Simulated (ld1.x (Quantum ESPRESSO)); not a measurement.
# Pseudopotential generation for rhenium: TM, PBE

Aim: build the potential from the settings below, then test how well it stands in for the atom: other configurations, scattering, ghost states and the plane-wave cutoff that it needs.

Method: ld1.x (Quantum ESPRESSO) 7.5, PBE, scalar-relativistic.

### Step 1. Settings

The settings as typed:

| Quantity | Value |
| --- | --- |
| element | rhenium (Re, Z = 75) |
| type | norm-conserving Troullier–Martins (Kleinman–Bylander form) |
| frozen core | [Xe] |
| valence charge | 21 |
| reference configuration | 4f14 5d5 6s2 6p0 |
| partial waves | 6s (bound): rc 2.25 bohr; 6p (bound, empty): rc 3.90 bohr; 4f (bound): rc 1.05 bohr; 5d (bound): rc 2.35 bohr |
| local potential | the d channel |
| core correction | not asked for |

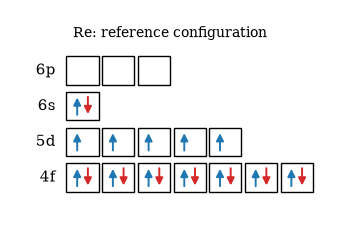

The outer shells as boxes. The arrows follow Hund's rule for the drawing; the calculation itself is spin-unpolarised.

An earlier all-electron run gives the scale for the radii.

All-electron outer shells of the reference configuration (PBE, scalar-relativistic, ld1.x):

```tsv
shell	level (eV)	outermost node (bohr)	outermost maximum (bohr)
5s	-85.25	0.52	0.93
5p	-47.01	0.56	1.06
4f	-42.31	–	0.41
6s	-5.94	1.24	2.57
5d	-5.37	0.62	1.41
6p	-1.32	1.48	3.65
```

### Step 2. Generation

Re.in reads:

```
 &input
   title='Re', zed=75., rel=1, dft='PBE', iswitch=3,
   config='[Xe] 4f14 5d5 6s2 6p0',
   nld=4, rlderiv=4.25, eminld=-5.0, emaxld=5.0, deld=0.02
 /
 &inputp
   pseudotype=2, tm=.true., lloc=2,
   nlcc=.false.,
   file_pseudopw='Re.UPF', file_wfcaegen='ae.wfc', file_wfcncgen='nc.wfc', file_beta='beta', file_chi='chi'
 /
4
6S  1  0   2.00   0.00  2.25  2.25  0.0
6P  2  1   0.00   0.00  3.90  3.90  0.0
4F  4  3  14.00   0.00  1.05  1.05  0.0
5D  3  2   5.00   0.00  2.35  2.35  0.0
 &test
   configts(1)='4f14 5d5 6s2 6p0'
 /
```

On the command line:

```console
$ ld1.x < Re.in > Re.out
```

Output in Re.out (without the banner and most projector matrices):

```text
     Program LD1 v.7.5
     --------------------------- All-electron run ----------------------------

     Re
     scalar relativistic calculation

     atomic number is 75.00
     dft =PBE   lsd =0 sic =0 latt =0  beta=0.20 tr2=1.0E-14
     Exchange-correlation= PBE
                           (   1   4   3   4   0   0   0)
     mesh =1275 r(mesh) = 100.23444 a.u. xmin = -7.00 dx = 0.01250
     1 Ry =  13.60569312 eV, c = 137.03599908

     n l     nl                  e(Ry)          e(Ha)          e(eV)
     1 0     1S 1( 2.00)     -5267.4769     -2633.7385    -71667.6744
     2 0     2S 1( 2.00)      -913.2682      -456.6341    -12425.6473
     2 1     2P 1( 6.00)      -796.8984      -398.4492    -10842.3545
     3 0     3S 1( 2.00)      -211.4388      -105.7194     -2876.7719
     3 1     3P 1( 6.00)      -177.1313       -88.5657     -2409.9947
     4 0     4S 1( 2.00)       -44.1250       -22.0625      -600.3514
     4 1     4P 1( 6.00)       -32.8744       -16.4372      -447.2790
     3 2     3D 1(10.00)      -138.2712       -69.1356     -1881.2760
     5 0     5S 1( 2.00)        -6.2658        -3.1329       -85.2509
     5 1     5P 1( 6.00)        -3.4552        -1.7276       -47.0102
     4 2     4D 1(10.00)       -18.7666        -9.3833      -255.3319
     4 3     4F 1(14.00)        -3.1096        -1.5548       -42.3086
     5 2     5D 1( 5.00)        -0.3944        -0.1972        -5.3666
     6 0     6S 1( 2.00)        -0.4368        -0.2184        -5.9431
     6 1     6P 1( 0.00)        -0.0969        -0.0485        -1.3188

     final scf error:  7.4E-15 reached in  28 iterations

     Etot =  -33384.463864 Ry,  -16692.231932 Ha, -454218.770407 eV

     Ekin =   36900.500848 Ry,   18450.250424 Ha,  502056.890627 eV
     Encl =  -82648.425118 Ry,  -41324.212559 Ha,-1124489.109253 eV
     Eh   =   13024.213036 Ry,    6512.106518 Ha,  177203.445741 eV
     Exc  =    -660.752631 Ry,    -330.376315 Ha,   -8989.997522 eV

     normalization and overlap integrals

     s(1S/1S) =  1.000000  <r> =   0.0180  <r2> =    0.0004  r(max) =   0.0112
     s(2S/2S) =  1.000000  <r> =   0.0762  <r2> =    0.0069  r(max) =   0.0644
     s(2P/2P) =  1.000000  <r> =   0.0683  <r2> =    0.0057  r(max) =   0.0527
     s(3S/3S) =  1.000000  <r> =   0.1974  <r2> =    0.0446  r(max) =   0.1818
     s(3P/3P) =  1.000000  <r> =   0.1979  <r2> =    0.0454  r(max) =   0.1795
     s(4S/4S) =  1.000000  <r> =   0.4405  <r2> =    0.2190  r(max) =   0.4148
     s(4P/4P) =  1.000000  <r> =   0.4686  <r2> =    0.2497  r(max) =   0.4306
     s(3D/3D) =  1.000000  <r> =   0.1792  <r2> =    0.0376  r(max) =   0.1470
     s(5S/5S) =  1.000000  <r> =   1.0356  <r2> =    1.2047  r(max) =   0.9347
     s(5P/5P) =  1.000000  <r> =   1.2080  <r2> =    1.6546  r(max) =   1.0592
     s(4D/4D) =  1.000000  <r> =   0.5000  <r2> =    0.2895  r(max) =   0.4415
     s(4F/4F) =  1.000000  <r> =   0.5805  <r2> =    0.4193  r(max) =   0.4148
     s(5D/5D) =  1.000000  <r> =   1.9322  <r2> =    4.5493  r(max) =   1.4120
     s(6S/6S) =  1.000000  <r> =   3.0715  <r2> =   10.8016  r(max) =   2.5728
     s(6P/6P) =  1.000000  <r> =   4.7579  <r2> =   26.7682  r(max) =   3.6510

     ------------------------ End of All-electron run ------------------------

     --------------------- Generating NC pseudopotential ---------------------

      Generating local pot.: lloc=2, matching radius rcloc =   2.3500

      Wfc   6S  rcut= 2.242  Using Troullier-Martins method

      Wfc   6P  rcut= 3.887  Using Troullier-Martins method

      Wfc   4F  rcut= 1.059  Using Troullier-Martins method

     ------------------- End of pseudopotential generation -------------------

     [... the all-electron block is printed once more ...]


     Computing logarithmic derivative in   4.26858

       Warning: n=4, l=3 expected 0 nodes, found 1
       Setting wfc to zero for this iteration
       (This warning will only be printed once per wavefunction)

     Computing logarithmic derivative in   4.26858
     Computing the partial wave expansion
     R is outside the sphere for l=    0 j= 0.00
     R is outside the sphere for l=    1 j= 0.00
       no projector for channel:   2
     R is outside the sphere for l=    3 j= 0.00

     ---------------------- Testing the pseudopotential ----------------------

     Re
     scalar relativistic calculation

     atomic number is 75.00   valence charge is 21.00
     dft =PBE   lsd =0 sic =0 latt =0  beta=0.20 tr2=1.0E-14
     mesh =1275 r(mesh) = 100.23444 xmin = -7.00 dx = 0.01250

     n l     nl             e AE (Ry)        e PS (Ry)    De AE-PS (Ry)
     4 3     4F   1(14.00)       -3.10962       -3.10964        0.00002
     3 2     5D   1( 5.00)       -0.39444       -0.39444        0.00000
     1 0     6S   1( 2.00)       -0.43681       -0.43681        0.00000
     2 1     6P   1( 0.00)       -0.09693       -0.09693        0.00000

     eps = 1.3E-15  iter = 34

     Etot =  -33384.463864 Ry,  -16692.231932 Ha, -454218.770407 eV
     Etotps =  -446.636656 Ry,    -223.318328 Ha,   -6076.801278 eV

     Ekin =     784.824391 Ry,     392.412195 Ha,   10678.079817 eV
     Encl =    -946.272037 Ry,    -473.136018 Ha,  -12874.686945 eV
     Ehrt =     413.498617 Ry,     206.749308 Ha,    5625.935287 eV
     Ecxc =     -44.228449 Ry,     -22.114224 Ha,    -601.758700 eV
     Epseu=    -654.459178 Ry,    -327.229589 Ha,   -8904.370737 eV

     ---------------------- End of pseudopotential test ----------------------
```

Run time: 2.4 s. Hardware: 1 thread of Neoverse-V1, shared host. (Generation and the later configuration tests together.)

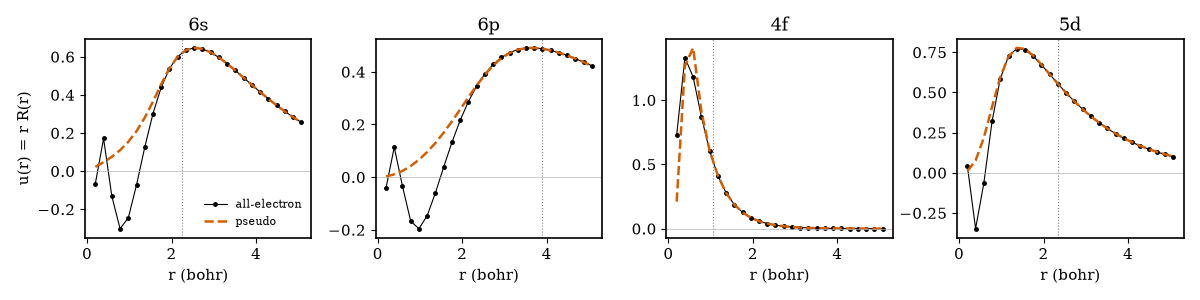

All-electron and pseudo partial waves (6s, 6p, 4f, 5d), with the matching radii dotted. The curves join 26 sampled radii, too few to resolve the innermost nodes.

### Step 3. Configuration tests

Re.test.in reads:

```
 &input
   title='Re', zed=75., rel=1, dft='PBE', iswitch=2,
   config='[Xe] 4f14 5d5 6s2 6p0'
 /
 &test
   file_pseudo='Re.UPF', nconf=8,
   configts(1)='4f14 5d5 6s2 6p0',
   configts(2)='4f14 5d5 6s1 6p0',
   configts(3)='4f14 5d5 6s0 6p0',
   configts(4)='4f14 5d4 6s0 6p0',
   configts(5)='4f14 5d4 6s2 6p1',
   configts(6)='4f14 5d3 6s0 6p0',
   configts(7)='4f14 5d6 6s0 6p0',
   configts(8)='4f14 5d6 6s1 6p0'
 /
```

On the command line:

```console
$ ld1.x < Re.test.in > Re.test.out
```

Re.test.out, the pseudopotential blocks, each with the warnings that came before it:

```text
     Warning: n=4, l=3 expected 0 nodes, found 1
     ---------------------- Testing the pseudopotential ----------------------

     Re
     scalar relativistic calculation

     atomic number is 75.00   valence charge is 21.00
     dft =PBE   lsd =0 sic =0 latt =0  beta=0.20 tr2=1.0E-14
     mesh =1275 r(mesh) = 100.23444 xmin = -7.00 dx = 0.01250

     n l     nl             e AE (Ry)        e PS (Ry)    De AE-PS (Ry)
     4 3     4F   1(14.00)       -3.10962       -3.10964        0.00002
     3 2     5D   1( 5.00)       -0.39444       -0.39444        0.00000
     1 0     6S   1( 2.00)       -0.43681       -0.43681        0.00000
     2 1     6P   1( 0.00)       -0.09693       -0.09693        0.00000

     eps = 8.0E-15  iter = 30

     Etot =  -33384.463864 Ry,  -16692.231932 Ha, -454218.770407 eV
     Etotps =  -446.636655 Ry,    -223.318328 Ha,   -6076.801270 eV

     Ekin =     784.824392 Ry,     392.412196 Ha,   10678.079830 eV
     Encl =    -946.272037 Ry,    -473.136018 Ha,  -12874.686940 eV
     Ehrt =     413.498616 Ry,     206.749308 Ha,    5625.935283 eV
     Ecxc =     -44.228449 Ry,     -22.114224 Ha,    -601.758700 eV
     Epseu=    -654.459178 Ry,    -327.229589 Ha,   -8904.370743 eV

     ---------------------- End of pseudopotential test ----------------------

     Warning: n=2, l=1 expected 0 nodes, found 1
     ---------------------- Testing the pseudopotential ----------------------

     Re
     [...]
     n l     nl             e AE (Ry)        e PS (Ry)    De AE-PS (Ry)
     4 3     4F   1(14.00)       -3.68004       -3.66470       -0.01534  !
     3 2     5D   1( 5.00)       -0.95120       -0.94965       -0.00155
     1 0     6S   1( 1.00)       -0.93218       -0.93093       -0.00125
     2 1     6P   1( 0.00)       -0.51217       -0.61248        0.10032  !

     eps = 1.9E-15  iter = 25

     Etot =  -33383.784153 Ry,  -16691.892077 Ha, -454209.522475 eV
     Etotps =  -445.957102 Ry,    -222.978551 Ha,   -6067.555475 eV
     dEtot_ae =       0.679710 Ry
     dEtot_ps =       0.679553 Ry,   Delta E=       0.000157 Ry

     [...]
     ---------------------- End of pseudopotential test ----------------------

     ---------------------- Testing the pseudopotential ----------------------

     Re
     [...]
     n l     nl             e AE (Ry)        e PS (Ry)    De AE-PS (Ry)
     4 3     4F   1(14.00)       -4.33074       -4.29500       -0.03574  !
     3 2     5D   1( 5.00)       -1.57405       -1.56798       -0.00607  !
     1 0     6S   1( 0.00)       -1.47497       -1.46742       -0.00756  !
     2 1     6P   1( 0.00)       -0.98431       -1.27081        0.28649  !

     eps = 7.8E-15  iter = 12

     Etot =  -33382.584513 Ry,  -16691.292256 Ha, -454193.200530 eV
     Etotps =  -444.760816 Ry,    -222.380408 Ha,   -6051.279179 eV
     dEtot_ae =       1.879351 Ry
     dEtot_ps =       1.875839 Ry,   Delta E=       0.003512 Ry

     [...]
     ---------------------- End of pseudopotential test ----------------------

     ---------------------- Testing the pseudopotential ----------------------

     Re
     [...]
     n l     nl             e AE (Ry)        e PS (Ry)    De AE-PS (Ry)
     4 3     4F   1(14.00)       -5.31167       -5.30880       -0.00288
     3 2     5D   1( 4.00)       -2.42984       -2.42497       -0.00488
     1 0     6S   1( 0.00)       -2.16150       -2.14556       -0.01594  !
     2 1     6P   1( 0.00)       -1.57807       -1.57807        0.00000

     eps = 7.8E-15  iter = 13

     Etot =  -33380.590613 Ry,  -16690.295306 Ha, -454166.072145 eV
     Etotps =  -442.772218 Ry,    -221.386109 Ha,   -6024.222917 eV
     dEtot_ae =       3.873251 Ry
     dEtot_ps =       3.864438 Ry,   Delta E=       0.008813 Ry

     [...]
     ---------------------- End of pseudopotential test ----------------------

     BEWARE! Errors in PS-KS equations
     ---------------------- Testing the pseudopotential ----------------------

     Re
     [...]
     n l     nl             e AE (Ry)        e PS (Ry)    De AE-PS (Ry)
     4 3     4F   1(14.00)       -3.42570       -3.93065        0.50495  !
     3 2     5D   1( 4.00)       -0.62406       -1.09516        0.47110  !
     1 0     6S   1( 2.00)       -0.57100       -1.00438        0.43338  !
     2 1     6P   1( 1.00)       -0.17627       -0.17627        0.00000

     eps = 3.7E-15  iter = 41

     Etot =  -33384.092157 Ry,  -16692.046078 Ha, -454213.713076 eV
     Etotps =  -446.079442 Ry,    -223.039721 Ha,   -6069.219990 eV
     dEtot_ae =       0.371707 Ry
     dEtot_ps =       0.557214 Ry,   Delta E=      -0.185507 Ry

     [...]
     ---------------------- End of pseudopotential test ----------------------

     Warning: n=1, l=0 expected 0 nodes, found 1
     ---------------------- Testing the pseudopotential ----------------------

     Re
     [...]
     n l     nl             e AE (Ry)        e PS (Ry)    De AE-PS (Ry)
     4 3     4F   1(14.00)       -6.40051       -6.44363        0.04311  !
     3 2     5D   1( 3.00)       -3.36947       -3.36605       -0.00343
     1 0     6S   1( 0.00)       -2.90976       -2.90976        0.00000
     2 1     6P   1( 0.00)       -2.23755       -2.23755        0.00000

     eps = 9.2E-16  iter =  9

     Etot =  -33377.697909 Ry,  -16688.848954 Ha, -454126.714899 eV
     Etotps =  -439.882901 Ry,    -219.941451 Ha,   -5984.911767 eV
     dEtot_ae =       6.765955 Ry
     dEtot_ps =       6.753754 Ry,   Delta E=       0.012201 Ry

     [...]
     ---------------------- End of pseudopotential test ----------------------

     ---------------------- Testing the pseudopotential ----------------------

     Re
     [...]
     n l     nl             e AE (Ry)        e PS (Ry)    De AE-PS (Ry)
     4 3     4F   1(14.00)       -3.48389       -3.43035       -0.05354  !
     3 2     5D   1( 6.00)       -0.82340       -0.81859       -0.00480
     1 0     6S   1( 0.00)       -0.86352       -0.86198       -0.00154
     2 1     6P   1( 0.00)       -0.47052       -0.47124        0.00072

     eps = 6.1E-15  iter = 19

     Etot =  -33383.773216 Ry,  -16691.886608 Ha, -454209.373661 eV
     Etotps =  -445.943932 Ry,    -222.971966 Ha,   -6067.376293 eV
     dEtot_ae =       0.690648 Ry
     dEtot_ps =       0.692723 Ry,   Delta E=      -0.002075 Ry

     [...]
     ---------------------- End of pseudopotential test ----------------------

     ---------------------- Testing the pseudopotential ----------------------

     Re
     [...]
     n l     nl             e AE (Ry)        e PS (Ry)    De AE-PS (Ry)
     4 3     4F   1(14.00)       -2.94704       -2.91379       -0.03325  !
     3 2     5D   1( 6.00)       -0.29430       -0.29260       -0.00170
     1 0     6S   1( 1.00)       -0.38937       -0.39028        0.00091
     2 1     6P   1( 0.00)       -0.07827       -0.07835        0.00008

     eps = 9.0E-15  iter = 29

     Etot =  -33384.394530 Ry,  -16692.197265 Ha, -454217.827071 eV
     Etotps =  -446.565556 Ry,    -223.282778 Ha,   -6075.833914 eV
     dEtot_ae =       0.069334 Ry
     dEtot_ps =       0.071099 Ry,   Delta E=      -0.001766 Ry

     [...]
     ---------------------- End of pseudopotential test ----------------------
```

1 test gave no usable energy difference (4f14 5d4 6s2 6p1).

Energies count from the reference configuration 4f14 5d5 6s2 6p0; the error is all-electron less pseudo. A star marks tests that logged a warning.

```tsv
valence configuration	charge	ΔE all-electron (eV)	error AE − PS (meV)
4f14 5d5 6s1 6p0 *	+1	9.248	+2.1
4f14 5d5 6s0 6p0	+2	25.570	+48
4f14 5d4 6s0 6p0	+3	52.698	+120
4f14 5d3 6s0 6p0 *	+4	92.056	+166
4f14 5d6 6s0 6p0	+1	9.397	-28
4f14 5d6 6s1 6p0	0	0.943	-24
```

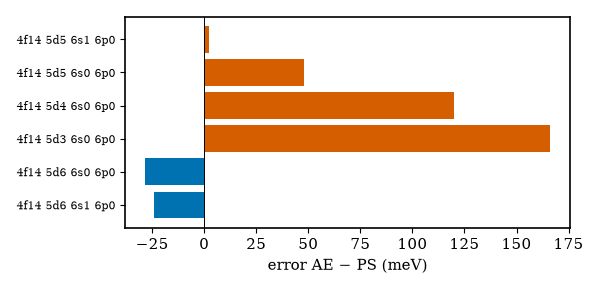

Error of the potential in each test configuration.

### Step 4. Does it scatter like the atom?

Taken from the files of the generation run. The phase is arctan(r·u′/u) with u = r·R, unwrapped, with energies in Ry. A pole is an energy at which the radial function vanishes at the test radius. The pseudo phase is shifted by a multiple of π to meet the all-electron one at the reference energy. Levels narrower than the energy grid can be missing from the poles. The last column is the largest difference on the grid between −1 and +1 Ry.

| channel | radius (bohr) | reference (Ry) | poles AE | poles PS | window around the reference with phases within 0.05 rad (Ry) | largest difference near zero (rad) |
| --- | --- | --- | --- | --- | --- | --- |
| s | 4.27 | -0.44 | -0.19, 2.60 | -3.25, -0.19, 2.47 | -3.2 to 0.9 | 0.087 |
| p | 4.27 | -0.10 | -3.45, 0.50, 3.52 | -0.38, 0.51, 3.43 | -0.4 to 1.5 | 3.139 |
| d | 4.27 | -0.39 | -0.35, 1.73 | -0.35, 1.74 | below 3.1 | 0.009 |
| f | 4.27 | -3.11 | 1.57, 3.94 | 1.61, 4.15 | below 2.2 | 0.032 |

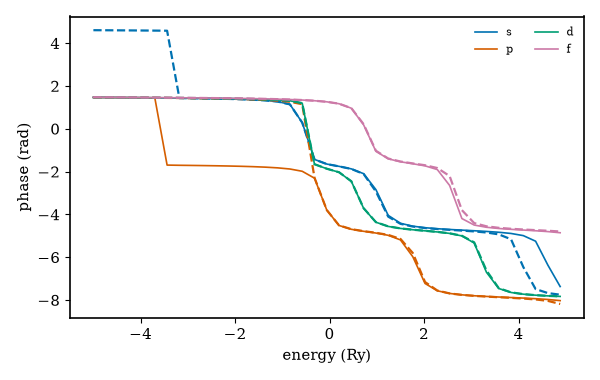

Phases by channel: all-electron solid, pseudo dashed.

### Step 5. Cutoff and ghost test in a Bessel basis

This step uses the generator's waves and projectors in a separate script. Basis: spherical Bessel functions vanishing at 20 bohr, q² up to the cutoff; potential fixed at the reference.

All-electron valence levels (Ry): 6s -0.4368, 6p -0.0969, 4f -3.1096, 5d -0.3944. The lowest levels of each channel (Ry) by cutoff; the last column sums, over occupied levels, occupation times the distance from the level at 400 Ry. A positive value at high cutoff is not a bound level.

```csv
cutoff (Ry),s #1,s #2,p #1,p #2,f #1,d #1,Σ f·Δε (mRy)
8,-1.3955,-0.4254,-0.0969,0.0509,0.1113,-0.0678,46736.2
25,-3.2506,-0.4364,-0.3811,-0.0969,0.1113,-0.3866,45119.8
50,-3.2541,-0.4368,-0.3980,-0.0969,0.1113,-0.3944,45080.2
100,-3.2542,-0.4368,-0.3982,-0.0969,0.1113,-0.3944,45080.0
180,-3.2542,-0.4368,-0.3982,-0.0969,-1.1625,-0.3944,27247.1
400,-3.2542,-0.4368,-0.3982,-0.0969,-3.1087,-0.3944,0.0
```

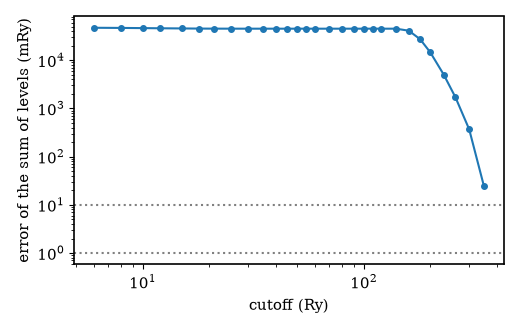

Occupation-weighted error of the valence levels against the cutoff; the dotted lines mark 10 and 1 mRy.

The sum stays within 10 mRy only somewhere over 300 Ry and within 1 mRy only somewhere over 300 Ry. The sum leaves out empty levels, which can need more. Ghost test: ghost states, bound below the all-electron valence or empty levels of the same l: s at -44.3 eV, p at -5.4 eV.

### Step 6. Results

| quantity | value |
| --- | --- |
| cutoffs for 10 and 1 mRy, occupied levels | over 300 Ry and over 300 Ry |
| bound ghosts | s at -44.28 eV, p at -5.42 eV |
| largest test error (AE − PS) | +166 meV, for 4f14 5d3 6s0 6p0 (one of 4 tests with a warning) (1 test unsolved) |
| largest phase difference near zero energy, channels read | 3.139 rad |

In words: A bound ghost (s, p) makes it unfit for use: electrons can fall into a state that the atom doesn't have. By total energies transferability is fair for so large an energy: the largest error is 166 meV on 92.1 eV, for 4f14 5d3 6s0 6p0. That test lies far up in energy; among those under 40 eV, nearer to bonding, the largest error is 48 meV. Of the tests 1 gave no usable energy difference, which is a warning in itself. By its cutoff, over 300 Ry for the looser tolerance, it is very hard. The slowest occupied level is 4f: taken alone it needs over 300 Ry to come within 1 mRy, against 35 Ry for 5d. Of the channels read, p scatters worst near zero energy, by up to 3.14 rad. A step near π is an extra or missing state, not a misfit of shape. The pseudo curves have poles with no partner nearby in the atom's: s at -3.25 Ry, p at -0.38 Ry. All of this concerns the isolated atom, not yet a solid.
